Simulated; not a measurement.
**Molecular dynamics, with input and output: TaH₂Cl₅O (part 1 of 3)**

TaH₂Cl₅O, computed with RHF/def2-SVP.

It belongs to a series of runs on one base structure; here: dynamics from the highest image of the converged band.

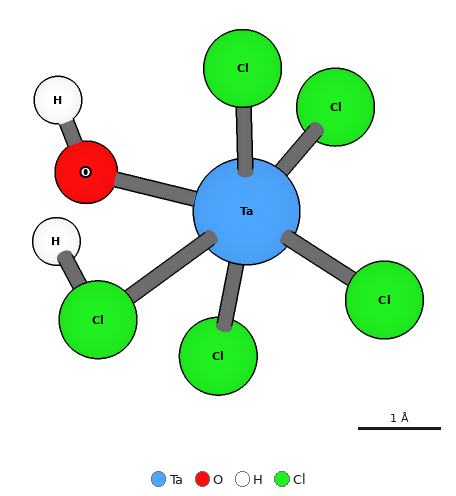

The input geometry (ball-and-stick view, seen at a tilt). Sticks mark near contacts. Bond lengths as drawn: Cl–H 1.47 Å, Cl–Ta 2.28 to 2.78 Å, H–O 0.95 Å and O–Ta 2.04 Å.

## Input
```yaml
crystal:
  periodic: [false, false, false]
  atoms:
    - { symbol: Ta, position_ang: [-0.008989, 0.113792, 0.134096] }
    - { symbol: O, position_ang: [2.028536, 0.018335, 0.230237] }
    - { symbol: H, position_ang: [2.505306, -0.640924, 0.722413] }
    - { symbol: Cl, position_ang: [0.076652, -0.711843, 2.347679] }
    - { symbol: Cl, position_ang: [0.267448, 1.096548, -1.963594] }
    - { symbol: Cl, position_ang: [-2.023391, 1.161102, 0.520142] }
    - { symbol: Cl, position_ang: [-0.585682, -1.921282, -0.728562] }
    - { symbol: Cl, position_ang: [1.254614, 2.391977, 1.093962] }
    - { symbol: H, position_ang: [2.079407, 1.245695, 0.695528] }
basis:
  gaussian: { orbitals: def2-SVP }
hamiltonian:
  xc: hf
md:
  timestep: 0.5
  n_steps: 200
  ensemble: nve
  temperature: 300.0
  initial_velocities: maxwell_boltzmann
  seed: 6660
```

Machine: 4 threads of Arm Neoverse V2, 24 GiB of memory available, shared host.

Run as:
```bash
dft run input.yaml --threads 4 --pin off --max-ram 5120MiB --backend cpu --events-out ev --progress --plain --runs-dir out
```

## Output
```
Engine: dft, aarch64-unknown-linux-gnu
Functional definition: HF
  exchange = exact_x
  correlation = 0
1463 factors; integrals over basis functions are off by at most 4.0e-4 eV
mean field evaluation 1: about -66100.0626 eV, gradient 5.2e1 eV
mean field evaluation 2: about -66100.2840 eV, gradient 5.2e1 eV
mean field evaluation 4: about -66106.9048 eV, gradient 5.3e0 eV
mean field evaluation 8: about -66106.9990 eV, gradient 6.3e-1 eV
mean field -66107.00107088 eV, -2429.3874804203 hartree, gradient 4.2e-5 eV, S^2 0.000000; 0 other end points of the search recorded, 0 dependent functions left out
the calculation of the forces begins
reference -66107.00107088 eV, -2429.3874804203 hartree; 54, 54 occupied and 92, 92 virtual orbitals, 1463 factors
md step     0: t =     0.00 fs  T =   300.0 K  F+E_penalty+E_count = -66107.00107088 eV  E_kin = 0.271446 eV  conserved = -66106.72962489 eV  (40 SCF iters)
these checks for a lower state are left out or cut short: starts, cluster_reference, orbital_swaps, neighbouring_geometries, increment
1463 factors; integrals over basis functions are off by at most 4.1e-4 eV
mean field evaluation 16: about -66106.9942 eV, gradient 1.2e0 eV
mean field -66106.99845626 eV, -2429.3873843348 hartree, gradient 1.6e-5 eV, S^2 0.000000; 0 other end points of the search recorded, 0 dependent functions left out
the calculation of the forces begins
reference -66106.99845626 eV, -2429.3873843348 hartree; 54, 54 occupied and 92, 92 virtual orbitals, 1463 factors
md step     1: t =     0.50 fs  T =   297.2 K  F+E_penalty+E_count = -66106.99845626 eV  E_kin = 0.268905 eV  conserved = -66106.72955124 eV  (41 SCF iters)
[... from here on the SCF iterations and repeated set-up lines of each step are left out, up to the last step ...]
md step     2: t =     1.00 fs  T =   290.6 K  F+E_penalty+E_count = -66106.99234730 eV  E_kin = 0.262959 eV  conserved = -66106.72938878 eV  (41 SCF iters)
md step     3: t =     1.50 fs  T =   283.0 K  F+E_penalty+E_count = -66106.98527277 eV  E_kin = 0.256045 eV  conserved = -66106.72922743 eV  (41 SCF iters)
md step     4: t =     2.00 fs  T =   277.0 K  F+E_penalty+E_count = -66106.97977164 eV  E_kin = 0.250630 eV  conserved = -66106.72914126 eV  (41 SCF iters)
md step     5: t =     2.50 fs  T =   274.1 K  F+E_penalty+E_count = -66106.97720556 eV  E_kin = 0.248039 eV  conserved = -66106.72916613 eV  (41 SCF iters)
md step     6: t =     3.00 fs  T =   274.0 K  F+E_penalty+E_count = -66106.97718425 eV  E_kin = 0.247894 eV  conserved = -66106.72929073 eV  (41 SCF iters)
md step     7: t =     3.50 fs  T =   274.4 K  F+E_penalty+E_count = -66106.97775053 eV  E_kin = 0.248291 eV  conserved = -66106.72945939 eV  (41 SCF iters)
md step     8: t =     4.00 fs  T =   272.6 K  F+E_penalty+E_count = -66106.97627744 eV  E_kin = 0.246691 eV  conserved = -66106.72958662 eV  (41 SCF iters)
md step     9: t =     4.50 fs  T =   266.6 K  F+E_penalty+E_count = -66106.97081844 eV  E_kin = 0.241227 eV  conserved = -66106.72959148 eV  (40 SCF iters)
md step    10: t =     5.00 fs  T =   256.3 K  F+E_penalty+E_count = -66106.96134149 eV  E_kin = 0.231892 eV  conserved = -66106.72944996 eV  (40 SCF iters)
md step    11: t =     5.50 fs  T =   244.0 K  F+E_penalty+E_count = -66106.95004786 eV  E_kin = 0.220815 eV  conserved = -66106.72923242 eV  (41 SCF iters)
md step    12: t =     6.00 fs  T =   233.4 K  F+E_penalty+E_count = -66106.94025860 eV  E_kin = 0.211182 eV  conserved = -66106.72907690 eV  (41 SCF iters)
md step    13: t =     6.50 fs  T =   226.8 K  F+E_penalty+E_count = -66106.93433561 eV  E_kin = 0.205247 eV  conserved = -66106.72908813 eV  (41 SCF iters)
md step    14: t =     7.00 fs  T =   224.2 K  F+E_penalty+E_count = -66106.93211931 eV  E_kin = 0.202869 eV  conserved = -66106.72925016 eV  (41 SCF iters)
md step    15: t =     7.50 fs  T =   222.9 K  F+E_penalty+E_count = -66106.93115860 eV  E_kin = 0.201718 eV  conserved = -66106.72944081 eV  (41 SCF iters)
md step    16: t =     8.00 fs  T =   219.9 K  F+E_penalty+E_count = -66106.92852448 eV  E_kin = 0.198991 eV  conserved = -66106.72953363 eV  (41 SCF iters)
md step    17: t =     8.50 fs  T =   213.6 K  F+E_penalty+E_count = -66106.92273405 eV  E_kin = 0.193251 eV  conserved = -66106.72948267 eV  (41 SCF iters)
md step    18: t =     9.00 fs  T =   204.7 K  F+E_penalty+E_count = -66106.91450266 eV  E_kin = 0.185173 eV  conserved = -66106.72932991 eV  (41 SCF iters)
md step    19: t =     9.50 fs  T =   195.6 K  F+E_penalty+E_count = -66106.90615086 eV  E_kin = 0.176992 eV  conserved = -66106.72915931 eV  (41 SCF iters)
md step    20: t =    10.00 fs  T =   189.3 K  F+E_penalty+E_count = -66106.90031778 eV  E_kin = 0.171269 eV  conserved = -66106.72904838 eV  (41 SCF iters)
md step    21: t =    10.50 fs  T =   187.5 K  F+E_penalty+E_count = -66106.89873681 eV  E_kin = 0.169697 eV  conserved = -66106.72903973 eV  (41 SCF iters)
md step    22: t =    11.00 fs  T =   190.6 K  F+E_penalty+E_count = -66106.90154801 eV  E_kin = 0.172417 eV  conserved = -66106.72913115 eV  (41 SCF iters)
md step    23: t =    11.50 fs  T =   196.8 K  F+E_penalty+E_count = -66106.90733198 eV  E_kin = 0.178056 eV  conserved = -66106.72927613 eV  (41 SCF iters)
md step    24: t =    12.00 fs  T =   203.9 K  F+E_penalty+E_count = -66106.91385709 eV  E_kin = 0.184462 eV  conserved = -66106.72939501 eV  (41 SCF iters)
md step    25: t =    12.50 fs  T =   209.9 K  F+E_penalty+E_count = -66106.91933742 eV  E_kin = 0.189933 eV  conserved = -66106.72940443 eV  (40 SCF iters)
md step    26: t =    13.00 fs  T =   214.9 K  F+E_penalty+E_count = -66106.92370830 eV  E_kin = 0.194442 eV  conserved = -66106.72926662 eV  (41 SCF iters)
md step    27: t =    13.50 fs  T =   221.2 K  F+E_penalty+E_count = -66106.92915886 eV  E_kin = 0.200125 eV  conserved = -66106.72903359 eV  (41 SCF iters)
md step    28: t =    14.00 fs  T =   232.6 K  F+E_penalty+E_count = -66106.93929961 eV  E_kin = 0.210463 eV  conserved = -66106.72883643 eV  (41 SCF iters)
md step    29: t =    14.50 fs  T =   252.4 K  F+E_penalty+E_count = -66106.95718609 eV  E_kin = 0.228385 eV  conserved = -66106.72880067 eV  (41 SCF iters)
md step    30: t =    15.00 fs  T =   281.3 K  F+E_penalty+E_count = -66106.98347213 eV  E_kin = 0.254520 eV  conserved = -66106.72895245 eV  (41 SCF iters)
md step    31: t =    15.50 fs  T =   317.0 K  F+E_penalty+E_count = -66107.01604834 eV  E_kin = 0.286833 eV  conserved = -66106.72921513 eV  (41 SCF iters)
md step    32: t =    16.00 fs  T =   355.6 K  F+E_penalty+E_count = -66107.05122030 eV  E_kin = 0.321721 eV  conserved = -66106.72949945 eV  (41 SCF iters)
md step    33: t =    16.50 fs  T =   392.7 K  F+E_penalty+E_count = -66107.08512911 eV  E_kin = 0.355342 eV  conserved = -66106.72978722 eV  (41 SCF iters)
md step    34: t =    17.00 fs  T =   424.5 K  F+E_penalty+E_count = -66107.11419991 eV  E_kin = 0.384085 eV  conserved = -66106.73011462 eV  (41 SCF iters)
md step    35: t =    17.50 fs  T =   446.9 K  F+E_penalty+E_count = -66107.13480599 eV  E_kin = 0.404343 eV  conserved = -66106.73046328 eV  (41 SCF iters)
md step    36: t =    18.00 fs  T =   456.5 K  F+E_penalty+E_count = -66107.14367399 eV  E_kin = 0.413025 eV  conserved = -66106.73064876 eV  (41 SCF iters)
md step    37: t =    18.50 fs  T =   453.3 K  F+E_penalty+E_count = -66107.14050380 eV  E_kin = 0.410137 eV  conserved = -66106.73036708 eV  (41 SCF iters)
md step    38: t =    19.00 fs  T =   444.7 K  F+E_penalty+E_count = -66107.13188307 eV  E_kin = 0.402350 eV  conserved = -66106.72953270 eV  (41 SCF iters)
md step    39: t =    19.50 fs  T =   445.4 K  F+E_penalty+E_count = -66107.13166471 eV  E_kin = 0.403001 eV  conserved = -66106.72866416 eV  (41 SCF iters)
md step    40: t =    20.00 fs  T =   469.0 K  F+E_penalty+E_count = -66107.15297718 eV  E_kin = 0.424355 eV  conserved = -66106.72862232 eV  (41 SCF iters)
md step    41: t =    20.50 fs  T =   515.7 K  F+E_penalty+E_count = -66107.19622708 eV  E_kin = 0.466598 eV  conserved = -66106.72962869 eV  (41 SCF iters)
md step    42: t =    21.00 fs  T =   569.7 K  F+E_penalty+E_count = -66107.24637706 eV  E_kin = 0.515485 eV  conserved = -66106.73089213 eV  (41 SCF iters)
md step    43: t =    21.50 fs  T =   610.9 K  F+E_penalty+E_count = -66107.28421603 eV  E_kin = 0.552717 eV  conserved = -66106.73149927 eV  (40 SCF iters)
md step    44: t =    22.00 fs  T =   628.2 K  F+E_penalty+E_count = -66107.29965226 eV  E_kin = 0.568388 eV  conserved = -66106.73126395 eV  (41 SCF iters)
md step    45: t =    22.50 fs  T =   623.9 K  F+E_penalty+E_count = -66107.29508830 eV  E_kin = 0.564502 eV  conserved = -66106.73058609 eV  (41 SCF iters)
md step    46: t =    23.00 fs  T =   608.1 K  F+E_penalty+E_count = -66107.28010876 eV  E_kin = 0.550222 eV  conserved = -66106.72988715 eV  (41 SCF iters)
md step    47: t =    23.50 fs  T =   592.3 K  F+E_penalty+E_count = -66107.26526984 eV  E_kin = 0.535937 eV  conserved = -66106.72933248 eV  (40 SCF iters)
md step    48: t =    24.00 fs  T =   586.2 K  F+E_penalty+E_count = -66107.25928219 eV  E_kin = 0.530365 eV  conserved = -66106.72891738 eV  (41 SCF iters)
md step    49: t =    24.50 fs  T =   596.9 K  F+E_penalty+E_count = -66107.26872778 eV  E_kin = 0.540087 eV  conserved = -66106.72864105 eV  (40 SCF iters)
md step    50: t =    25.00 fs  T =   629.2 K  F+E_penalty+E_count = -66107.29788324 eV  E_kin = 0.569297 eV  conserved = -66106.72858610 eV  (41 SCF iters)
md step    51: t =    25.50 fs  T =   683.6 K  F+E_penalty+E_count = -66107.34743539 eV  E_kin = 0.618545 eV  conserved = -66106.72888995 eV  (41 SCF iters)
md step    52: t =    26.00 fs  T =   754.7 K  F+E_penalty+E_count = -66107.41248665 eV  E_kin = 0.682831 eV  conserved = -66106.72965564 eV  (41 SCF iters)
md step    53: t =    26.50 fs  T =   829.4 K  F+E_penalty+E_count = -66107.48126038 eV  E_kin = 0.750444 eV  conserved = -66106.73081608 eV  (41 SCF iters)
md step    54: t =    27.00 fs  T =   889.3 K  F+E_penalty+E_count = -66107.53658740 eV  E_kin = 0.804613 eV  conserved = -66106.73197478 eV  (41 SCF iters)
md step    55: t =    27.50 fs  T =   917.3 K  F+E_penalty+E_count = -66107.56236345 eV  E_kin = 0.829984 eV  conserved = -66106.73237935 eV  (41 SCF iters)
md step    56: t =    28.00 fs  T =   910.0 K  F+E_penalty+E_count = -66107.55472763 eV  E_kin = 0.823354 eV  conserved = -66106.73137407 eV  (41 SCF iters)
md step    57: t =    28.50 fs  T =   885.5 K  F+E_penalty+E_count = -66107.53061133 eV  E_kin = 0.801241 eV  conserved = -66106.72937042 eV  (41 SCF iters)
md step    58: t =    29.00 fs  T =   875.6 K  F+E_penalty+E_count = -66107.52031992 eV  E_kin = 0.792237 eV  conserved = -66106.72808341 eV  (41 SCF iters)
md step    59: t =    29.50 fs  T =   899.6 K  F+E_penalty+E_count = -66107.54272042 eV  E_kin = 0.813949 eV  conserved = -66106.72877128 eV  (41 SCF iters)
md step    60: t =    30.00 fs  T =   947.3 K  F+E_penalty+E_count = -66107.58778006 eV  E_kin = 0.857177 eV  conserved = -66106.73060346 eV  (41 SCF iters)
md step    61: t =    30.50 fs  T =   990.2 K  F+E_penalty+E_count = -66107.62788120 eV  E_kin = 0.895997 eV  conserved = -66106.73188448 eV  (42 SCF iters)
md step    62: t =    31.00 fs  T =  1005.8 K  F+E_penalty+E_count = -66107.64207507 eV  E_kin = 0.910112 eV  conserved = -66106.73196350 eV  (41 SCF iters)
md step    63: t =    31.50 fs  T =   990.0 K  F+E_penalty+E_count = -66107.62697379 eV  E_kin = 0.895739 eV  conserved = -66106.73123482 eV  (41 SCF iters)
md step    64: t =    32.00 fs  T =   952.7 K  F+E_penalty+E_count = -66107.59224584 eV  E_kin = 0.861994 eV  conserved = -66106.73025139 eV  (41 SCF iters)
md step    65: t =    32.50 fs  T =   909.8 K  F+E_penalty+E_count = -66107.55252193 eV  E_kin = 0.823194 eV  conserved = -66106.72932759 eV  (41 SCF iters)
md step    66: t =    33.00 fs  T =   877.0 K  F+E_penalty+E_count = -66107.52213530 eV  E_kin = 0.793519 eV  conserved = -66106.72861611 eV  (41 SCF iters)
md step    67: t =    33.50 fs  T =   866.5 K  F+E_penalty+E_count = -66107.51226469 eV  E_kin = 0.784021 eV  conserved = -66106.72824339 eV  (40 SCF iters)
md step    68: t =    34.00 fs  T =   884.5 K  F+E_penalty+E_count = -66107.52869199 eV  E_kin = 0.800343 eV  conserved = -66106.72834861 eV  (41 SCF iters)
md step    69: t =    34.50 fs  T =   929.0 K  F+E_penalty+E_count = -66107.56960758 eV  E_kin = 0.840566 eV  conserved = -66106.72904161 eV  (41 SCF iters)
md step    70: t =    35.00 fs  T =   987.9 K  F+E_penalty+E_count = -66107.62416274 eV  E_kin = 0.893876 eV  conserved = -66106.73028702 eV  (41 SCF iters)
md step    71: t =    35.50 fs  T =  1040.9 K  F+E_penalty+E_count = -66107.67356779 eV  E_kin = 0.941846 eV  conserved = -66106.73172156 eV  (41 SCF iters)
md step    72: t =    36.00 fs  T =  1066.3 K  F+E_penalty+E_count = -66107.69733038 eV  E_kin = 0.964797 eV  conserved = -66106.73253299 eV  (41 SCF iters)
md step    73: t =    36.50 fs  T =  1054.3 K  F+E_penalty+E_count = -66107.68573366 eV  E_kin = 0.953929 eV  conserved = -66106.73180479 eV  (41 SCF iters)
md step    74: t =    37.00 fs  T =  1019.8 K  F+E_penalty+E_count = -66107.65239412 eV  E_kin = 0.922773 eV  conserved = -66106.72962108 eV  (41 SCF iters)
md step    75: t =    37.50 fs  T =   998.3 K  F+E_penalty+E_count = -66107.63108411 eV  E_kin = 0.903285 eV  conserved = -66106.72779951 eV  (41 SCF iters)
md step    76: t =    38.00 fs  T =  1017.5 K  F+E_penalty+E_count = -66107.64882583 eV  E_kin = 0.920610 eV  conserved = -66106.72821562 eV  (41 SCF iters)
md step    77: t =    38.50 fs  T =  1071.3 K  F+E_penalty+E_count = -66107.69971514 eV  E_kin = 0.969342 eV  conserved = -66106.73037325 eV  (39 SCF iters)
md step    78: t =    39.00 fs  T =  1126.5 K  F+E_penalty+E_count = -66107.75155385 eV  E_kin = 1.019310 eV  conserved = -66106.73224346 eV  (41 SCF iters)
md step    79: t =    39.50 fs  T =  1151.6 K  F+E_penalty+E_count = -66107.77466429 eV  E_kin = 1.041958 eV  conserved = -66106.73270597 eV  (41 SCF iters)
md step    80: t =    40.00 fs  T =  1135.9 K  F+E_penalty+E_count = -66107.75973086 eV  E_kin = 1.027765 eV  conserved = -66106.73196567 eV  (41 SCF iters)
md step    81: t =    40.50 fs  T =  1089.4 K  F+E_penalty+E_count = -66107.71641777 eV  E_kin = 0.985754 eV  conserved = -66106.73066344 eV  (41 SCF iters)
md step    82: t =    41.00 fs  T =  1033.1 K  F+E_penalty+E_count = -66107.66411097 eV  E_kin = 0.934768 eV  conserved = -66106.72934314 eV  (42 SCF iters)
md step    83: t =    41.50 fs  T =   988.9 K  F+E_penalty+E_count = -66107.62319844 eV  E_kin = 0.894817 eV  conserved = -66106.72838134 eV  (41 SCF iters)
md step    84: t =    42.00 fs  T =   973.3 K  F+E_penalty+E_count = -66107.60871998 eV  E_kin = 0.880688 eV  conserved = -66106.72803162 eV  (41 SCF iters)
md step    85: t =    42.50 fs  T =   992.1 K  F+E_penalty+E_count = -66107.62607360 eV  E_kin = 0.897630 eV  conserved = -66106.72844391 eV  (41 SCF iters)
md step    86: t =    43.00 fs  T =  1037.8 K  F+E_penalty+E_count = -66107.66865814 eV  E_kin = 0.939037 eV  conserved = -66106.72962149 eV  (41 SCF iters)
md step    87: t =    43.50 fs  T =  1090.8 K  F+E_penalty+E_count = -66107.71823855 eV  E_kin = 0.986956 eV  conserved = -66106.73128276 eV  (41 SCF iters)
md step    88: t =    44.00 fs  T =  1124.4 K  F+E_penalty+E_count = -66107.75009238 eV  E_kin = 1.017414 eV  conserved = -66106.73267840 eV  (41 SCF iters)
md step    89: t =    44.50 fs  T =  1119.0 K  F+E_penalty+E_count = -66107.74515293 eV  E_kin = 1.012469 eV  conserved = -66106.73268417 eV  (41 SCF iters)
md step    90: t =    45.00 fs  T =  1078.5 K  F+E_penalty+E_count = -66107.70652017 eV  E_kin = 0.975814 eV  conserved = -66106.73070649 eV  (41 SCF iters)
md step    91: t =    45.50 fs  T =  1036.9 K  F+E_penalty+E_count = -66107.66620818 eV  E_kin = 0.938178 eV  conserved = -66106.72803040 eV  (41 SCF iters)
md step    92: t =    46.00 fs  T =  1035.9 K  F+E_penalty+E_count = -66107.66456758 eV  E_kin = 0.937321 eV  conserved = -66106.72724624 eV  (41 SCF iters)
md step    93: t =    46.50 fs  T =  1087.6 K  F+E_penalty+E_count = -66107.71323777 eV  E_kin = 0.984092 eV  conserved = -66106.72914530 eV  (41 SCF iters)
md step    94: t =    47.00 fs  T =  1162.9 K  F+E_penalty+E_count = -66107.78395408 eV  E_kin = 1.052201 eV  conserved = -66106.73175343 eV  (41 SCF iters)
md step    95: t =    47.50 fs  T =  1219.1 K  F+E_penalty+E_count = -66107.83609237 eV  E_kin = 1.103037 eV  conserved = -66106.73305551 eV  (41 SCF iters)
md step    96: t =    48.00 fs  T =  1231.4 K  F+E_penalty+E_count = -66107.84696018 eV  E_kin = 1.114233 eV  conserved = -66106.73272680 eV  (41 SCF iters)
md step    97: t =    48.50 fs  T =  1201.8 K  F+E_penalty+E_count = -66107.81886618 eV  E_kin = 1.087414 eV  conserved = -66106.73145237 eV  (41 SCF iters)
md step    98: t =    49.00 fs  T =  1149.5 K  F+E_penalty+E_count = -66107.77001884 eV  E_kin = 1.040052 eV  conserved = -66106.72996724 eV  (41 SCF iters)
md step    99: t =    49.50 fs  T =  1098.9 K  F+E_penalty+E_count = -66107.72304171 eV  E_kin = 0.994263 eV  conserved = -66106.72877821 eV  (41 SCF iters)
md step   100: t =    50.00 fs  T =  1070.2 K  F+E_penalty+E_count = -66107.69652644 eV  E_kin = 0.968342 eV  conserved = -66106.72818443 eV  (40 SCF iters)
md step   101: t =    50.50 fs  T =  1073.7 K  F+E_penalty+E_count = -66107.69981723 eV  E_kin = 0.971464 eV  conserved = -66106.72835278 eV  (41 SCF iters)
md step   102: t =    51.00 fs  T =  1106.2 K  F+E_penalty+E_count = -66107.73019400 eV  E_kin = 1.000875 eV  conserved = -66106.72931927 eV  (41 SCF iters)
md step   103: t =    51.50 fs  T =  1151.2 K  F+E_penalty+E_count = -66107.77256344 eV  E_kin = 1.041631 eV  conserved = -66106.73093202 eV  (41 SCF iters)
md step   104: t =    52.00 fs  T =  1183.1 K  F+E_penalty+E_count = -66107.80297341 eV  E_kin = 1.070455 eV  conserved = -66106.73251863 eV  (41 SCF iters)
md step   105: t =    52.50 fs  T =  1178.0 K  F+E_penalty+E_count = -66107.79896166 eV  E_kin = 1.065919 eV  conserved = -66106.73304234 eV  (41 SCF iters)
md step   106: t =    53.00 fs  T =  1131.7 K  F+E_penalty+E_count = -66107.75558431 eV  E_kin = 1.023962 eV  conserved = -66106.73162226 eV  (41 SCF iters)
md step   107: t =    53.50 fs  T =  1069.9 K  F+E_penalty+E_count = -66107.69695403 eV  E_kin = 0.968030 eV  conserved = -66106.72892384 eV  (41 SCF iters)
```

Time and hardware: the run behind this (9 atoms in its input) took 7.2 min (wall time) on 4 threads of Arm Neoverse V2. The machine was shared, so the time is rough. The program was a development build.
